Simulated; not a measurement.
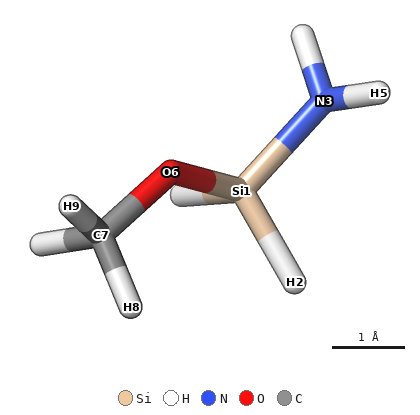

Fig. 1: The starting structure (stick view, seen at a tilt; atoms are numbered from 1 in the order of the input). Bond lengths as drawn: C–H 1.10 to 1.11 Å, C–O 1.41 Å, H–N 1.02 Å, H–Si 1.49 Å, N–Si 1.72 Å and O–Si 1.67 Å.

# CH₇NOSi: molecular dynamics (part 1 of 3)

System: CH₇NOSi.
Method: RKS B3LYP/def2-SVP.

It belongs to a series of runs on one base structure; here: dynamics from the start. Figures and captions count atoms from 1; the log counts them from 0 in places.

## The input
```yaml
crystal:
  periodic: [false, false, false]
  atoms:
    - { symbol: Si, position_ang: [0.024473, -0.108265, -0.188561] }
    - { symbol: H, position_ang: [-0.276952, -0.010982, 1.270789] }
    - { symbol: "N", position_ang: [1.729575, -0.053721, -0.396671] }
    - { symbol: H, position_ang: [2.138154, -0.310925, -1.290304] }
    - { symbol: H, position_ang: [2.27264, 0.681432, 0.046735] }
    - { symbol: O, position_ang: [-0.748607, 1.152906, -0.972143] }
    - { symbol: C, position_ang: [-2.127824, 1.420216, -0.920138] }
    - { symbol: H, position_ang: [-2.493884, 1.540338, 0.11864] }
    - { symbol: H, position_ang: [-2.331433, 2.360328, -1.458409] }
    - { symbol: H, position_ang: [-2.727436, 0.621286, -1.398719] }
    - { symbol: H, position_ang: [-0.458906, -1.405713, -0.746819] }
basis:
  gaussian: { orbitals: def2-SVP }
hamiltonian:
  xc: b3lyp
md:
  timestep: 0.5
  n_steps: 250
  ensemble: nvt_langevin
  temperature: 200.0
  initial_velocities: maxwell_boltzmann
  seed: 535275
  friction: 0.02
```

Hardware: 2 threads of Arm Neoverse V2, 24 GiB of memory available, shared host.

Launch command:
```bash
dft run input.yaml --threads 2 --pin off --max-ram 3072MiB --backend cpu --events-out ev --progress --plain --runs-dir out
```

## Log
```
Engine: dft, aarch64-unknown-linux-gnu
Functional definition: B3LYP
  parameter a0 = 0.2
  parameter ax = 0.72
  parameter ac = 0.81
  exchange = (1 - a0 - ax)*slater_x + ax*b88_x + a0*exact_x
  correlation = (1 - ac)*vwn_rpa_c + ac*lyp_c
1018 factors; integrals over basis functions are off by at most 5.1e-4 eV
mean field evaluation 1: about -12552.6043 eV, gradient 6.8e1 eV
mean field evaluation 2: about -12540.3312 eV, gradient 1.0e2 eV
mean field evaluation 4: about -12561.7202 eV, gradient 5.4e0 eV
mean field evaluation 8: about -12561.7880 eV, gradient 5.3e-2 eV
mean field -12561.78800885 eV, -461.6371946395 hartree, gradient 2.9e-5 eV, S^2 0.000000; 0 other end points of the search recorded, 0 dependent functions left out
the calculation of the forces begins
reference -12561.78826527 eV, -461.6372040628 hartree; 21, 21 occupied and 74, 74 virtual orbitals, 1018 factors
md step     0: t =     0.00 fs  T =   181.8 K  F+E_penalty+E_count = -12561.78800885 eV  E_kin = 0.258520 eV  (23 SCF iters)
these checks for a lower state are left out or cut short: starts, cluster_reference, orbital_swaps, neighbouring_geometries, increment
1018 factors; integrals over basis functions are off by at most 5.1e-4 eV
mean field evaluation 16: about -12561.7678 eV, gradient 1.5e-3 eV
mean field -12561.78060659 eV, -461.6369226114 hartree, gradient 5.0e-5 eV, S^2 0.000000; 0 other end points of the search recorded, 0 dependent functions left out
the calculation of the forces begins
reference -12561.78086262 eV, -461.6369320203 hartree; 21, 21 occupied and 74, 74 virtual orbitals, 1018 factors
md step     1: t =     0.50 fs  T =   173.7 K  F+E_penalty+E_count = -12561.78060659 eV  E_kin = 0.246980 eV  (25 SCF iters)
[... from here on the SCF iterations and repeated set-up lines of each step are left out, up to the last step ...]
md step     2: t =     1.00 fs  T =   163.6 K  F+E_penalty+E_count = -12561.76002669 eV  E_kin = 0.232598 eV  (25 SCF iters)
md step     3: t =     1.50 fs  T =   139.2 K  F+E_penalty+E_count = -12561.73216777 eV  E_kin = 0.197881 eV  (25 SCF iters)
md step     4: t =     2.00 fs  T =   111.7 K  F+E_penalty+E_count = -12561.70561697 eV  E_kin = 0.158838 eV  (23 SCF iters)
md step     5: t =     2.50 fs  T =    94.7 K  F+E_penalty+E_count = -12561.68728473 eV  E_kin = 0.134711 eV  (22 SCF iters)
md step     6: t =     3.00 fs  T =    93.4 K  F+E_penalty+E_count = -12561.67983483 eV  E_kin = 0.132734 eV  (23 SCF iters)
md step     7: t =     3.50 fs  T =    95.0 K  F+E_penalty+E_count = -12561.68115772 eV  E_kin = 0.135133 eV  (22 SCF iters)
md step     8: t =     4.00 fs  T =   104.8 K  F+E_penalty+E_count = -12561.68954483 eV  E_kin = 0.148983 eV  (25 SCF iters)
md step     9: t =     4.50 fs  T =   113.7 K  F+E_penalty+E_count = -12561.69857144 eV  E_kin = 0.161616 eV  (25 SCF iters)
md step    10: t =     5.00 fs  T =   121.1 K  F+E_penalty+E_count = -12561.70182709 eV  E_kin = 0.172162 eV  (26 SCF iters)
md step    11: t =     5.50 fs  T =   113.5 K  F+E_penalty+E_count = -12561.69831641 eV  E_kin = 0.161387 eV  (25 SCF iters)
md step    12: t =     6.00 fs  T =   104.2 K  F+E_penalty+E_count = -12561.68869551 eV  E_kin = 0.148190 eV  (26 SCF iters)
md step    13: t =     6.50 fs  T =    87.9 K  F+E_penalty+E_count = -12561.67580674 eV  E_kin = 0.124971 eV  (25 SCF iters)
md step    14: t =     7.00 fs  T =    68.7 K  F+E_penalty+E_count = -12561.66406992 eV  E_kin = 0.097746 eV  (22 SCF iters)
md step    15: t =     7.50 fs  T =    65.9 K  F+E_penalty+E_count = -12561.65654301 eV  E_kin = 0.093639 eV  (22 SCF iters)
md step    16: t =     8.00 fs  T =    60.1 K  F+E_penalty+E_count = -12561.65628243 eV  E_kin = 0.085512 eV  (23 SCF iters)
md step    17: t =     8.50 fs  T =    71.4 K  F+E_penalty+E_count = -12561.66413441 eV  E_kin = 0.101499 eV  (23 SCF iters)
md step    18: t =     9.00 fs  T =    81.1 K  F+E_penalty+E_count = -12561.67703193 eV  E_kin = 0.115292 eV  (22 SCF iters)
md step    19: t =     9.50 fs  T =    89.9 K  F+E_penalty+E_count = -12561.69108322 eV  E_kin = 0.127848 eV  (25 SCF iters)
md step    20: t =    10.00 fs  T =    90.9 K  F+E_penalty+E_count = -12561.70380716 eV  E_kin = 0.129224 eV  (26 SCF iters)
md step    21: t =    10.50 fs  T =   101.8 K  F+E_penalty+E_count = -12561.71149977 eV  E_kin = 0.144789 eV  (26 SCF iters)
md step    22: t =    11.00 fs  T =   107.1 K  F+E_penalty+E_count = -12561.71146001 eV  E_kin = 0.152230 eV  (25 SCF iters)
md step    23: t =    11.50 fs  T =   100.3 K  F+E_penalty+E_count = -12561.70594224 eV  E_kin = 0.142619 eV  (26 SCF iters)
md step    24: t =    12.00 fs  T =    98.7 K  F+E_penalty+E_count = -12561.69779023 eV  E_kin = 0.140400 eV  (23 SCF iters)
md step    25: t =    12.50 fs  T =    92.5 K  F+E_penalty+E_count = -12561.68856690 eV  E_kin = 0.131516 eV  (22 SCF iters)
md step    26: t =    13.00 fs  T =   104.5 K  F+E_penalty+E_count = -12561.68081483 eV  E_kin = 0.148636 eV  (23 SCF iters)
md step    27: t =    13.50 fs  T =    93.5 K  F+E_penalty+E_count = -12561.67591318 eV  E_kin = 0.133005 eV  (22 SCF iters)
md step    28: t =    14.00 fs  T =    83.0 K  F+E_penalty+E_count = -12561.67581467 eV  E_kin = 0.118007 eV  (22 SCF iters)
md step    29: t =    14.50 fs  T =    85.2 K  F+E_penalty+E_count = -12561.68159409 eV  E_kin = 0.121182 eV  (22 SCF iters)
md step    30: t =    15.00 fs  T =    82.2 K  F+E_penalty+E_count = -12561.69128161 eV  E_kin = 0.116858 eV  (23 SCF iters)
md step    31: t =    15.50 fs  T =   100.2 K  F+E_penalty+E_count = -12561.70285046 eV  E_kin = 0.142419 eV  (25 SCF iters)
md step    32: t =    16.00 fs  T =   106.1 K  F+E_penalty+E_count = -12561.71127044 eV  E_kin = 0.150873 eV  (25 SCF iters)
md step    33: t =    16.50 fs  T =   108.3 K  F+E_penalty+E_count = -12561.71108925 eV  E_kin = 0.153978 eV  (25 SCF iters)
md step    34: t =    17.00 fs  T =    99.8 K  F+E_penalty+E_count = -12561.70028786 eV  E_kin = 0.141900 eV  (24 SCF iters)
md step    35: t =    17.50 fs  T =    88.7 K  F+E_penalty+E_count = -12561.68285256 eV  E_kin = 0.126101 eV  (25 SCF iters)
md step    36: t =    18.00 fs  T =    85.0 K  F+E_penalty+E_count = -12561.66531181 eV  E_kin = 0.120793 eV  (22 SCF iters)
md step    37: t =    18.50 fs  T =    72.5 K  F+E_penalty+E_count = -12561.65523474 eV  E_kin = 0.103056 eV  (22 SCF iters)
md step    38: t =    19.00 fs  T =    64.3 K  F+E_penalty+E_count = -12561.65589686 eV  E_kin = 0.091406 eV  (22 SCF iters)
md step    39: t =    19.50 fs  T =    63.2 K  F+E_penalty+E_count = -12561.66408771 eV  E_kin = 0.089869 eV  (22 SCF iters)
md step    40: t =    20.00 fs  T =    79.4 K  F+E_penalty+E_count = -12561.67856135 eV  E_kin = 0.112830 eV  (23 SCF iters)
md step    41: t =    20.50 fs  T =    89.5 K  F+E_penalty+E_count = -12561.69662668 eV  E_kin = 0.127286 eV  (24 SCF iters)
md step    42: t =    21.00 fs  T =    93.1 K  F+E_penalty+E_count = -12561.71427723 eV  E_kin = 0.132438 eV  (25 SCF iters)
md step    43: t =    21.50 fs  T =   110.8 K  F+E_penalty+E_count = -12561.72686104 eV  E_kin = 0.157532 eV  (25 SCF iters)
md step    44: t =    22.00 fs  T =   108.8 K  F+E_penalty+E_count = -12561.73085635 eV  E_kin = 0.154740 eV  (25 SCF iters)
md step    45: t =    22.50 fs  T =   101.1 K  F+E_penalty+E_count = -12561.72539551 eV  E_kin = 0.143746 eV  (26 SCF iters)
md step    46: t =    23.00 fs  T =    94.5 K  F+E_penalty+E_count = -12561.71235596 eV  E_kin = 0.134407 eV  (24 SCF iters)
md step    47: t =    23.50 fs  T =    88.8 K  F+E_penalty+E_count = -12561.69506603 eV  E_kin = 0.126320 eV  (25 SCF iters)
md step    48: t =    24.00 fs  T =    85.2 K  F+E_penalty+E_count = -12561.67828304 eV  E_kin = 0.121096 eV  (23 SCF iters)
md step    49: t =    24.50 fs  T =    73.5 K  F+E_penalty+E_count = -12561.66909521 eV  E_kin = 0.104566 eV  (22 SCF iters)
md step    50: t =    25.00 fs  T =    81.4 K  F+E_penalty+E_count = -12561.67069588 eV  E_kin = 0.115799 eV  (23 SCF iters)
md step    51: t =    25.50 fs  T =    89.5 K  F+E_penalty+E_count = -12561.67985458 eV  E_kin = 0.127209 eV  (24 SCF iters)
md step    52: t =    26.00 fs  T =    99.1 K  F+E_penalty+E_count = -12561.69294106 eV  E_kin = 0.140852 eV  (24 SCF iters)
md step    53: t =    26.50 fs  T =   104.2 K  F+E_penalty+E_count = -12561.70607012 eV  E_kin = 0.148170 eV  (25 SCF iters)
md step    54: t =    27.00 fs  T =   111.8 K  F+E_penalty+E_count = -12561.71372662 eV  E_kin = 0.158981 eV  (25 SCF iters)
md step    55: t =    27.50 fs  T =   119.3 K  F+E_penalty+E_count = -12561.71366140 eV  E_kin = 0.169557 eV  (25 SCF iters)
md step    56: t =    28.00 fs  T =   119.1 K  F+E_penalty+E_count = -12561.70731643 eV  E_kin = 0.169284 eV  (25 SCF iters)
md step    57: t =    28.50 fs  T =   113.9 K  F+E_penalty+E_count = -12561.69662095 eV  E_kin = 0.162014 eV  (25 SCF iters)
md step    58: t =    29.00 fs  T =   101.4 K  F+E_penalty+E_count = -12561.68413243 eV  E_kin = 0.144217 eV  (25 SCF iters)
md step    59: t =    29.50 fs  T =    91.3 K  F+E_penalty+E_count = -12561.67238898 eV  E_kin = 0.129759 eV  (23 SCF iters)
md step    60: t =    30.00 fs  T =    79.6 K  F+E_penalty+E_count = -12561.66439322 eV  E_kin = 0.113160 eV  (22 SCF iters)
md step    61: t =    30.50 fs  T =    79.7 K  F+E_penalty+E_count = -12561.66265741 eV  E_kin = 0.113267 eV  (24 SCF iters)
md step    62: t =    31.00 fs  T =    84.9 K  F+E_penalty+E_count = -12561.66607525 eV  E_kin = 0.120647 eV  (22 SCF iters)
md step    63: t =    31.50 fs  T =    93.2 K  F+E_penalty+E_count = -12561.67308381 eV  E_kin = 0.132465 eV  (25 SCF iters)
md step    64: t =    32.00 fs  T =    96.6 K  F+E_penalty+E_count = -12561.67974174 eV  E_kin = 0.137329 eV  (25 SCF iters)
md step    65: t =    32.50 fs  T =    95.1 K  F+E_penalty+E_count = -12561.68166474 eV  E_kin = 0.135231 eV  (25 SCF iters)
md step    66: t =    33.00 fs  T =    81.9 K  F+E_penalty+E_count = -12561.67855084 eV  E_kin = 0.116380 eV  (26 SCF iters)
md step    67: t =    33.50 fs  T =    75.1 K  F+E_penalty+E_count = -12561.67096874 eV  E_kin = 0.106745 eV  (25 SCF iters)
md step    68: t =    34.00 fs  T =    79.0 K  F+E_penalty+E_count = -12561.66096834 eV  E_kin = 0.112286 eV  (22 SCF iters)
md step    69: t =    34.50 fs  T =    78.9 K  F+E_penalty+E_count = -12561.65122431 eV  E_kin = 0.112158 eV  (22 SCF iters)
md step    70: t =    35.00 fs  T =    75.3 K  F+E_penalty+E_count = -12561.64480627 eV  E_kin = 0.107055 eV  (22 SCF iters)
md step    71: t =    35.50 fs  T =    75.1 K  F+E_penalty+E_count = -12561.64317480 eV  E_kin = 0.106767 eV  (22 SCF iters)
md step    72: t =    36.00 fs  T =    72.1 K  F+E_penalty+E_count = -12561.64643667 eV  E_kin = 0.102513 eV  (22 SCF iters)
md step    73: t =    36.50 fs  T =    86.3 K  F+E_penalty+E_count = -12561.65549284 eV  E_kin = 0.122702 eV  (23 SCF iters)
md step    74: t =    37.00 fs  T =    85.8 K  F+E_penalty+E_count = -12561.66830904 eV  E_kin = 0.121988 eV  (22 SCF iters)
md step    75: t =    37.50 fs  T =   113.5 K  F+E_penalty+E_count = -12561.68216648 eV  E_kin = 0.161389 eV  (25 SCF iters)
md step    76: t =    38.00 fs  T =   124.0 K  F+E_penalty+E_count = -12561.69372180 eV  E_kin = 0.176377 eV  (25 SCF iters)
md step    77: t =    38.50 fs  T =   125.0 K  F+E_penalty+E_count = -12561.69835853 eV  E_kin = 0.177694 eV  (25 SCF iters)
md step    78: t =    39.00 fs  T =   121.9 K  F+E_penalty+E_count = -12561.69451641 eV  E_kin = 0.173332 eV  (25 SCF iters)
md step    79: t =    39.50 fs  T =   123.7 K  F+E_penalty+E_count = -12561.68442839 eV  E_kin = 0.175946 eV  (25 SCF iters)
md step    80: t =    40.00 fs  T =   109.1 K  F+E_penalty+E_count = -12561.67243754 eV  E_kin = 0.155150 eV  (26 SCF iters)
md step    81: t =    40.50 fs  T =    98.5 K  F+E_penalty+E_count = -12561.66490536 eV  E_kin = 0.140121 eV  (23 SCF iters)
md step    82: t =    41.00 fs  T =   104.0 K  F+E_penalty+E_count = -12561.66540684 eV  E_kin = 0.147864 eV  (24 SCF iters)
md step    83: t =    41.50 fs  T =    94.3 K  F+E_penalty+E_count = -12561.67125815 eV  E_kin = 0.134072 eV  (23 SCF iters)
md step    84: t =    42.00 fs  T =    96.4 K  F+E_penalty+E_count = -12561.67964597 eV  E_kin = 0.137031 eV  (25 SCF iters)
md step    85: t =    42.50 fs  T =   116.1 K  F+E_penalty+E_count = -12561.68573061 eV  E_kin = 0.165028 eV  (26 SCF iters)
md step    86: t =    43.00 fs  T =   124.9 K  F+E_penalty+E_count = -12561.68509724 eV  E_kin = 0.177611 eV  (25 SCF iters)
md step    87: t =    43.50 fs  T =   122.8 K  F+E_penalty+E_count = -12561.67745031 eV  E_kin = 0.174608 eV  (26 SCF iters)
md step    88: t =    44.00 fs  T =   111.2 K  F+E_penalty+E_count = -12561.66391801 eV  E_kin = 0.158149 eV  (25 SCF iters)
md step    89: t =    44.50 fs  T =   115.9 K  F+E_penalty+E_count = -12561.64658760 eV  E_kin = 0.164742 eV  (25 SCF iters)
md step    90: t =    45.00 fs  T =   110.9 K  F+E_penalty+E_count = -12561.62706822 eV  E_kin = 0.157727 eV  (25 SCF iters)
md step    91: t =    45.50 fs  T =   101.7 K  F+E_penalty+E_count = -12561.61033569 eV  E_kin = 0.144616 eV  (23 SCF iters)
md step    92: t =    46.00 fs  T =   106.4 K  F+E_penalty+E_count = -12561.59951751 eV  E_kin = 0.151266 eV  (23 SCF iters)
md step    93: t =    46.50 fs  T =   108.5 K  F+E_penalty+E_count = -12561.59415120 eV  E_kin = 0.154273 eV  (22 SCF iters)
md step    94: t =    47.00 fs  T =   105.7 K  F+E_penalty+E_count = -12561.59480593 eV  E_kin = 0.150335 eV  (23 SCF iters)
md step    95: t =    47.50 fs  T =   109.0 K  F+E_penalty+E_count = -12561.59937776 eV  E_kin = 0.154970 eV  (23 SCF iters)
md step    96: t =    48.00 fs  T =   122.1 K  F+E_penalty+E_count = -12561.60511890 eV  E_kin = 0.173650 eV  (24 SCF iters)
md step    97: t =    48.50 fs  T =   129.2 K  F+E_penalty+E_count = -12561.61029352 eV  E_kin = 0.183642 eV  (26 SCF iters)
md step    98: t =    49.00 fs  T =   128.9 K  F+E_penalty+E_count = -12561.61302454 eV  E_kin = 0.183219 eV  (25 SCF iters)
md step    99: t =    49.50 fs  T =   125.5 K  F+E_penalty+E_count = -12561.61074796 eV  E_kin = 0.178469 eV  (25 SCF iters)
md step   100: t =    50.00 fs  T =   123.8 K  F+E_penalty+E_count = -12561.60265303 eV  E_kin = 0.176005 eV  (25 SCF iters)
md step   101: t =    50.50 fs  T =   130.9 K  F+E_penalty+E_count = -12561.59059323 eV  E_kin = 0.186114 eV  (25 SCF iters)
md step   102: t =    51.00 fs  T =   116.6 K  F+E_penalty+E_count = -12561.57678242 eV  E_kin = 0.165742 eV  (24 SCF iters)
md step   103: t =    51.50 fs  T =   116.2 K  F+E_penalty+E_count = -12561.56585705 eV  E_kin = 0.165151 eV  (23 SCF iters)
md step   104: t =    52.00 fs  T =   108.8 K  F+E_penalty+E_count = -12561.56129829 eV  E_kin = 0.154734 eV  (22 SCF iters)
md step   105: t =    52.50 fs  T =   110.3 K  F+E_penalty+E_count = -12561.56471082 eV  E_kin = 0.156815 eV  (22 SCF iters)
md step   106: t =    53.00 fs  T =   118.9 K  F+E_penalty+E_count = -12561.57251558 eV  E_kin = 0.169058 eV  (25 SCF iters)
md step   107: t =    53.50 fs  T =   134.9 K  F+E_penalty+E_count = -12561.57868409 eV  E_kin = 0.191788 eV  (25 SCF iters)
md step   108: t =    54.00 fs  T =   128.3 K  F+E_penalty+E_count = -12561.58126359 eV  E_kin = 0.182434 eV  (24 SCF iters)
md step   109: t =    54.50 fs  T =   122.1 K  F+E_penalty+E_count = -12561.57849418 eV  E_kin = 0.173539 eV  (25 SCF iters)
md step   110: t =    55.00 fs  T =   106.0 K  F+E_penalty+E_count = -12561.56893538 eV  E_kin = 0.150665 eV  (25 SCF iters)
md step   111: t =    55.50 fs  T =   100.8 K  F+E_penalty+E_count = -12561.55398798 eV  E_kin = 0.143341 eV  (25 SCF iters)
md step   112: t =    56.00 fs  T =    92.3 K  F+E_penalty+E_count = -12561.53740271 eV  E_kin = 0.131307 eV  (25 SCF iters)
md step   113: t =    56.50 fs  T =    81.0 K  F+E_penalty+E_count = -12561.52381738 eV  E_kin = 0.115119 eV  (21 SCF iters)
md step   114: t =    57.00 fs  T =    79.5 K  F+E_penalty+E_count = -12561.51642711 eV  E_kin = 0.113098 eV  (22 SCF iters)
md step   115: t =    57.50 fs  T =    80.5 K  F+E_penalty+E_count = -12561.51631984 eV  E_kin = 0.114415 eV  (23 SCF iters)
md step   116: t =    58.00 fs  T =    83.5 K  F+E_penalty+E_count = -12561.52339752 eV  E_kin = 0.118669 eV  (23 SCF iters)
md step   117: t =    58.50 fs  T =    88.5 K  F+E_penalty+E_count = -12561.53623732 eV  E_kin = 0.125874 eV  (23 SCF iters)
md step   118: t =    59.00 fs  T =    92.2 K  F+E_penalty+E_count = -12561.55320664 eV  E_kin = 0.131030 eV  (22 SCF iters)
md step   119: t =    59.50 fs  T =   100.7 K  F+E_penalty+E_count = -12561.57193095 eV  E_kin = 0.143211 eV  (25 SCF iters)
md step   120: t =    60.00 fs  T =   127.1 K  F+E_penalty+E_count = -12561.59061652 eV  E_kin = 0.180707 eV  (24 SCF iters)
md step   121: t =    60.50 fs  T =   151.6 K  F+E_penalty+E_count = -12561.60475686 eV  E_kin = 0.215591 eV  (25 SCF iters)
md step   122: t =    61.00 fs  T =   142.9 K  F+E_penalty+E_count = -12561.61119565 eV  E_kin = 0.203244 eV  (25 SCF iters)
md step   123: t =    61.50 fs  T =   148.0 K  F+E_penalty+E_count = -12561.61334608 eV  E_kin = 0.210488 eV  (24 SCF iters)
md step   124: t =    62.00 fs  T =   157.0 K  F+E_penalty+E_count = -12561.61449398 eV  E_kin = 0.223185 eV  (26 SCF iters)
md step   125: t =    62.50 fs  T =   154.9 K  F+E_penalty+E_count = -12561.61768617 eV  E_kin = 0.220290 eV  (25 SCF iters)
md step   126: t =    63.00 fs  T =   163.0 K  F+E_penalty+E_count = -12561.62460442 eV  E_kin = 0.231775 eV  (26 SCF iters)
md step   127: t =    63.50 fs  T =   167.2 K  F+E_penalty+E_count = -12561.63435401 eV  E_kin = 0.237754 eV  (24 SCF iters)
md step   128: t =    64.00 fs  T =   179.5 K  F+E_penalty+E_count = -12561.64670279 eV  E_kin = 0.255211 eV  (24 SCF iters)
md step   129: t =    64.50 fs  T =   178.3 K  F+E_penalty+E_count = -12561.65951592 eV  E_kin = 0.253491 eV  (24 SCF iters)
md step   130: t =    65.00 fs  T =   190.0 K  F+E_penalty+E_count = -12561.66996807 eV  E_kin = 0.270119 eV  (25 SCF iters)
md step   131: t =    65.50 fs  T =   192.8 K  F+E_penalty+E_count = -12561.67411629 eV  E_kin = 0.274162 eV  (25 SCF iters)
md step   132: t =    66.00 fs  T =   176.7 K  F+E_penalty+E_count = -12561.66993823 eV  E_kin = 0.251245 eV  (25 SCF iters)
md step   133: t =    66.50 fs  T =   167.0 K  F+E_penalty+E_count = -12561.65887069 eV  E_kin = 0.237496 eV  (25 SCF iters)
```

Timing: the B3LYP/def2-SVP dynamics run behind this (11 atoms in its input) needed 7 min of wall time on 2 threads of Arm Neoverse V2. The machine was shared with other jobs. The program was a development build.
